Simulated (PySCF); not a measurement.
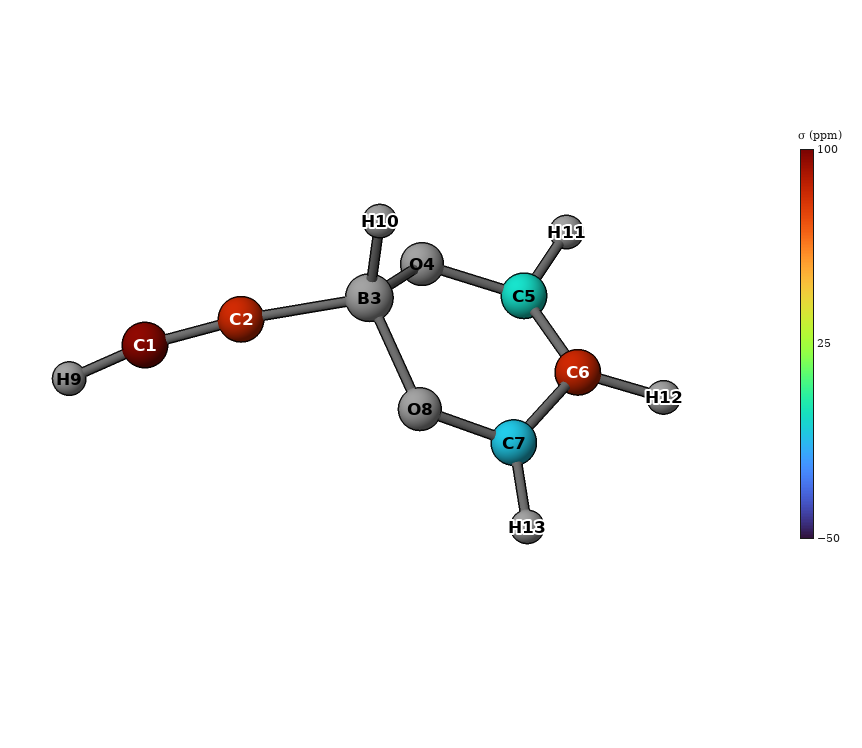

Atoms are coloured by their isotropic NMR shieldings (C only, the others grey). Geometry: a frame of a GFN2-xTB molecular-dynamics simulation, not a minimum. Method: GIAO PBE0/pcSseg-1 NMR shielding, non-relativistic, gas phase (PySCF 2.14.0).

Give the isotropic NMR shieldings of the C atoms atom by atom.

| atom | σ (ppm) |
| --- | --- |
| C1 | 96.6 |
| C2 | 83.1 |
| C5 | −3.7 |
| C6 | 83.8 |
| C7 | −9.6 |

Cost: the PBE0/pcSseg-1 NMR shielding run behind this (13 atoms in its input) took 13 s on one thread (processor not recorded).
